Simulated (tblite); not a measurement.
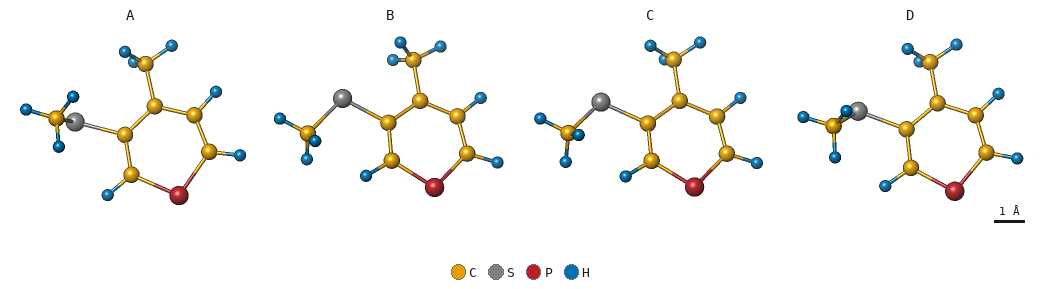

4 geometries from one relaxation of C$_{7}$H$_{9}$PS, in shuffled order. The picture is a ball-and-stick view, seen at a tilt.

Computed with GFN2-xTB geometry optimisation, gas phase (tblite). 

**Put them in the order of the run, from the start to the converged end.**

A, D, C, B. They are steps 0, 88, 107, 166, at +11.6 kcal/mol, +1.80 kcal/mol, +0.81 kcal/mol relative to the last. The largest move after the best rigid fit is that of an H atom, 1.66 Å. Largest moves by element: H 1.66 Å, S 1.19 Å, C 0.84 Å, P 0.44 Å. Some distances before and after: C–P 1.840 → 1.733 Å, C–C 1.410 → 1.378 Å, C–S 1.808 → 1.778 Å, C–C 1.522 → 1.496 Å. Among the angles between lasting bonds that change: C–S–C 98.1° → 105.0°, S–C–C 115.2° → 121.6°, S–C–C 120.7° → 115.0°. Groups turn about C–S by about 80°. The energy falls by 11.6 kcal/mol in 166 geometry steps. Cost: 1.1 s on 1 thread of Arm Neoverse V2 (shared host).
